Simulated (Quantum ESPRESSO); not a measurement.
# Energy of MnSi against its magnetic moment

MnSi (space group P2₁3, No. 198), a = 4.558 Å. The total spin moment was held at a series of values (the cell holds 8 atoms), computed with PBE in Quantum ESPRESSO (a plane-wave cutoff of 544 eV and 8 × 8 × 8 k-points). The second plot shows the slope dE/dM, which is the magnetic field needed to hold each moment (1 meV/μB is 17.3 T). Energies count from the state without a moment.

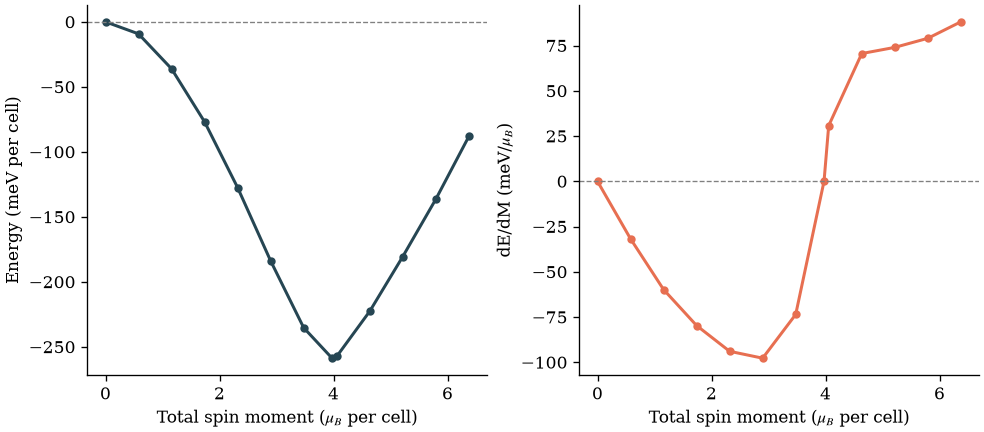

The curve falls from the start: without spin the crystal is unstable towards a moment, as by Stoner's criterion. A run with a free moment settles at 3.97 μB per cell, where the slope vanishes. The lowest point of the curve is 259 meV below the state without spin. Holding 6.37 μB would take about 1500 T. Antiferromagnetic orders need runs of their own, so this doesn't tell whether one of them lies lower.

Wall times in the study that this comes from, which may hold more runs than are used here (Quantum ESPRESSO's pw.x, SCF, PBE, spin-polarised, MnSi, 8 atoms, k-mesh 8×8×8, cutoff 544.2 eV): 13 runs, 79 s to 2.8 min each, on 4 MPI ranks of Intel Xeon at 2.70GHz, shared host.

[This study's Quantum ESPRESSO runs used version 7.5.]
